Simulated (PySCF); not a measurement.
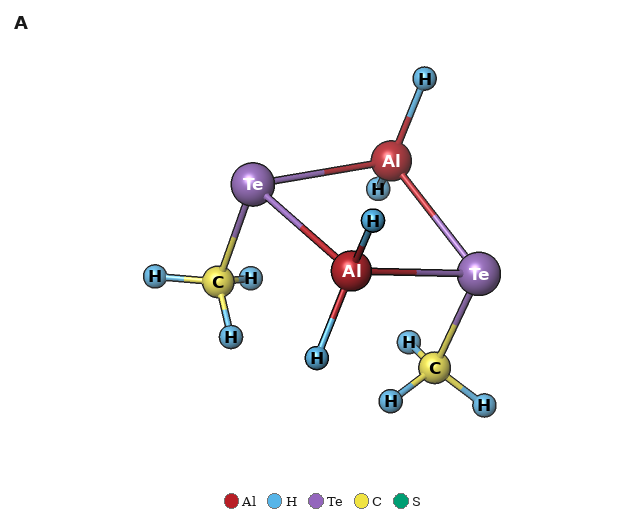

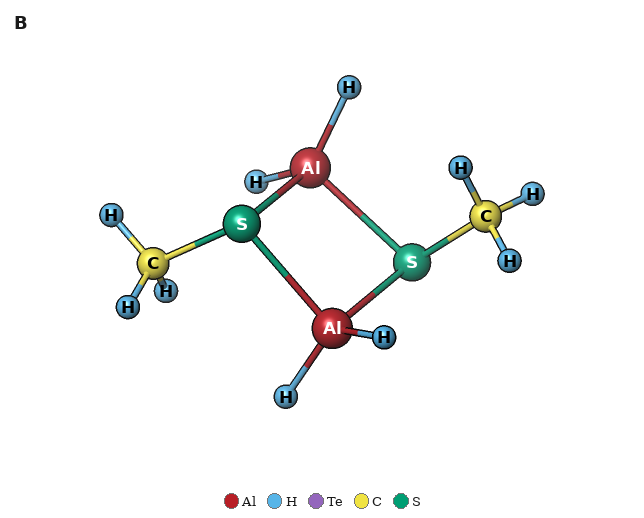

Two related species, optimised with PBE0-D3(BJ)/def2-SVP; properties computed with PySCF 2.14.0. Both: charge 0, singlet.

Identify both.

A is (H2Al-mu-TeMe)2, B is (H2Al-mu-SMe)2.

Compare them. With PBE0/def2-SVPD, core potentials on Te: dipole moment (D), HOMO–LUMO gap (eV), HOMO energy (Kohn–Sham orbital) (eV), lowest vertical singlet excitation (eV), mean static polarisability (bohr³).

| quantity | A | B |
| --- | --- | --- |
| dipole moment (D) | 2.71 | 0.50 |
| HOMO–LUMO gap (eV) | 5.89 | 7.10 |
| HOMO energy (Kohn–Sham orbital) (eV) | −7.06 | −7.72 |
| lowest vertical singlet excitation (eV) | 4.80 | 5.87 |
| mean static polarisability (bohr³) | 168.6 | 123.4 |

Each is one conformer, and no frequency run is at hand to confirm it as a minimum.

Timing: 4 timed runs behind this (inputs of 16 atoms) took 4 to 6.7 min of wall time each, on one thread of Arm Neoverse N1 or Arm Neoverse V1. The hosts were shared, so the times are rough.
